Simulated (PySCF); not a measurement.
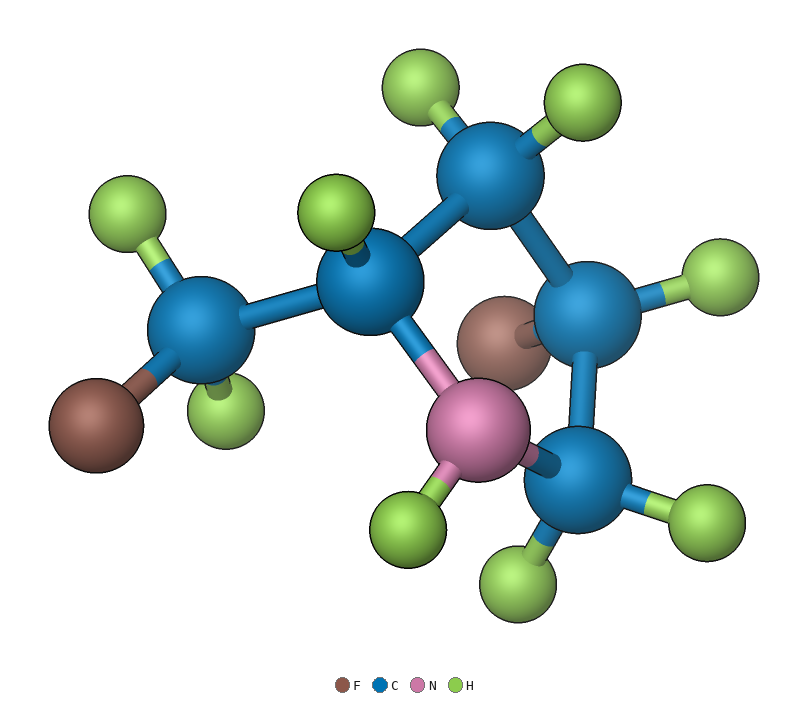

The picture shows a molecular structure as a ball-and-stick model.

Computed geometry: GFN2-xTB optimisation. No frequency run is at hand to confirm it as a minimum.

Give the formula.

Answer. C5H9F2N, 17 atoms: 5 carbon, 9 hydrogen, 2 fluorine and 1 nitrogen.

What is its SMILES?

Answer. FC[C@@H]1C[C@H](F)CN1

Does it have rings?

Answer. Independent rings (smallest set): 1 of 5 members.

How many bonds of each kind are drawn?

Answer. 8 C–H, 4 C–C, 2 C–F, 2 C–N, 1 N–H.

The parts below concern this one geometry. Atoms keep their numbers from picture to picture.

### Symmetry

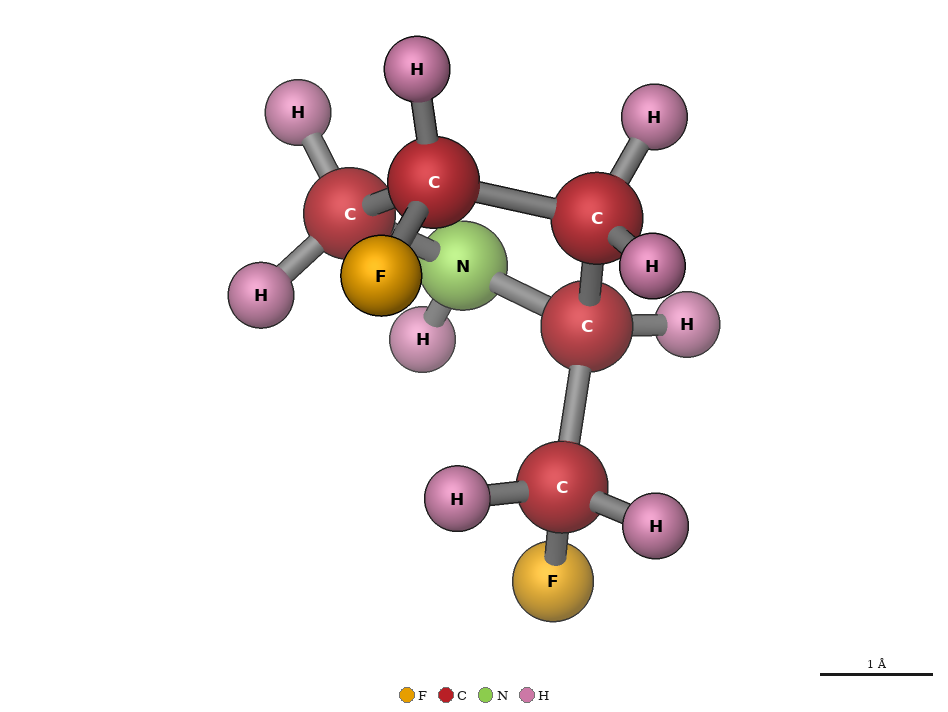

Depth is shown by fading: the farther an atom, the more it takes the colour of the background. No frequency run is at hand to confirm it as a minimum. Masses are those of the most abundant isotopes; constants are for the rigid equilibrium geometry.

What kind of rotor is it, and what are its rotational constants in GHz?

Answer. An asymmetric top (C1): A = 3.26, B = 1.48, C = 1.35 GHz. Ray's parameter κ is −0.86, close to the prolate limit.

### Electronic properties

No frequency run is at hand to confirm it as a minimum. Level of theory: PBE0/def2-SVPD, gas phase (PySCF 2.14.0). Excitations: vertical, linear response.

What is the HOMO energy (Kohn–Sham orbital)?

Answer. −6.70 eV.

Give the lowest vertical singlet excitation at this level.

Answer. 6.15 eV.

Give the dipole moment at this level.

Answer. 1.55 D.

What is the mean static polarisability?

Answer. 66.3 bohr³.

### NMR shielding

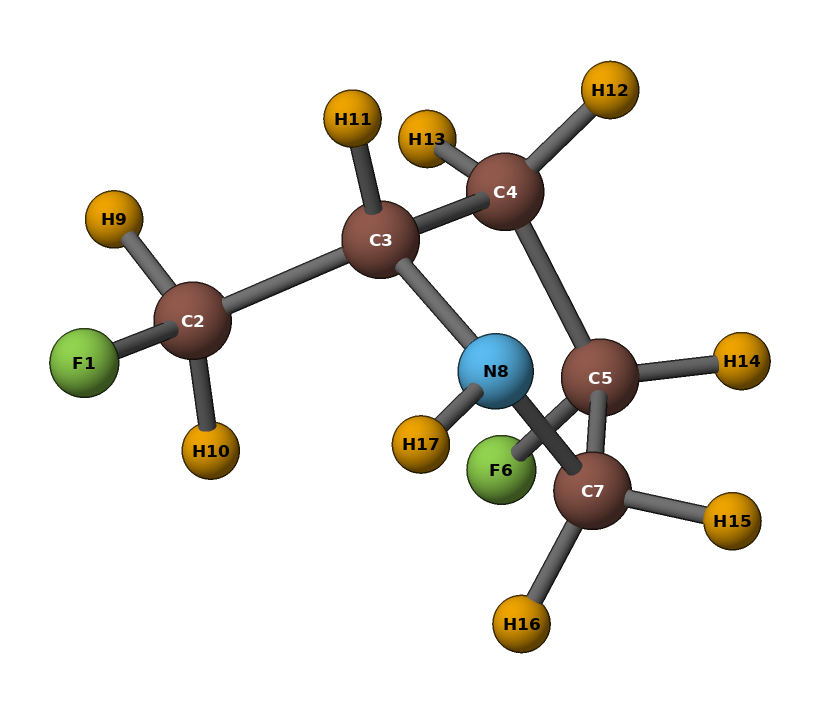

The questions are on isotropic NMR shieldings of the C atoms. No frequency run is at hand to confirm it as a minimum. Properties computed with GIAO PBE0/pcSseg-1 NMR shielding, non-relativistic, gas phase (PySCF 2.14.0).

Which C atom is the most shielded (lowest chemical shift)?

Answer. C4 (148.6 ppm).

Which C atom is the least shielded (highest chemical shift)?

Answer. C5 (89.4 ppm).

How wide is the range of C shifts?

Answer. 59.2 ppm.

Give the isotropic NMR shieldings of the C atoms atom by atom.

| atom | σ (ppm) |
| --- | --- |
| C2 | 100.1 |
| C3 | 124.5 |
| C4 | 148.6 |
| C5 | 89.4 |
| C7 | 131.2 |

### Ring current

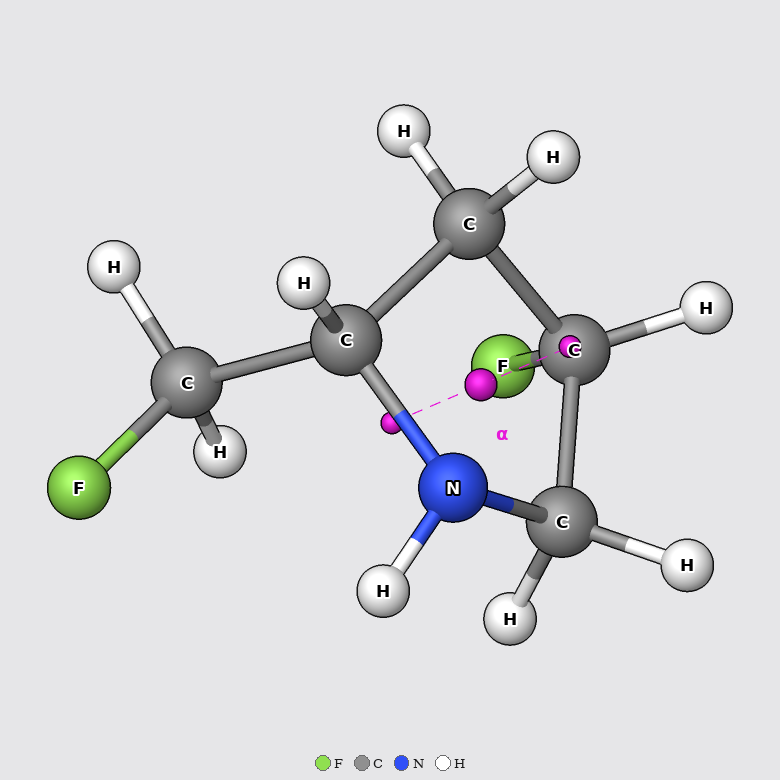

The small points mark where nucleus-independent chemical shifts (NICS) were computed: at the centre of each lettered ring and 1 Å above and below it. No frequency run is at hand to confirm it as a minimum. Level of theory: GIAO PBE0/pcSseg-1 NMR shielding, non-relativistic, gas phase (PySCF 2.14.0).

Give NICS(0), NICS(1) and the out-of-plane component NICS(1)zz for each ring (means of the two sides).

```json
{"ring": "α", "members": "C4N", "NICS(0)": "−6.4", "NICS(1)": "−3.5", "NICS(1)zz": "−5.9"}
```

Values in ppm.

What do the values say about the ring currents?

Answer. Ring α: weak, as in a non-aromatic ring. NICS is one index among several.

### Quadrupole coupling

No frequency run is at hand to confirm it as a minimum. Electric field gradients from the ground-state density, PBE0/pcSseg-1 (PySCF 2.14.0), non-relativistic apart from any core potentials.

Give the largest field-gradient component, the quadrupole coupling constant and the asymmetry for 14N at N8 (Q = 20.44 mb), 2H at H9 (Q = 2.86 mb), 2H at H10 (Q = 2.86 mb), 2H at H11 (Q = 2.86 mb), 2H at H12 (Q = 2.86 mb).

```tsv
atom	V_zz (a.u.)	e²qQ/h (MHz)	η
N8	−1.267	−6.09	0.17
H9	0.291	0.196	0.08
H10	0.287	0.193	0.06
H11	0.293	0.197	0.02
H12	0.310	0.208	0.02
```

Wall times with 17 atoms in the input: PBE0/pcSseg-1 NMR shielding, 31 s; TDDFT PBE0/def2-SVPD, 51 s. They ran on one thread of Arm Neoverse V1. This isn't a like-for-like benchmark. The hosts were shared with other jobs.
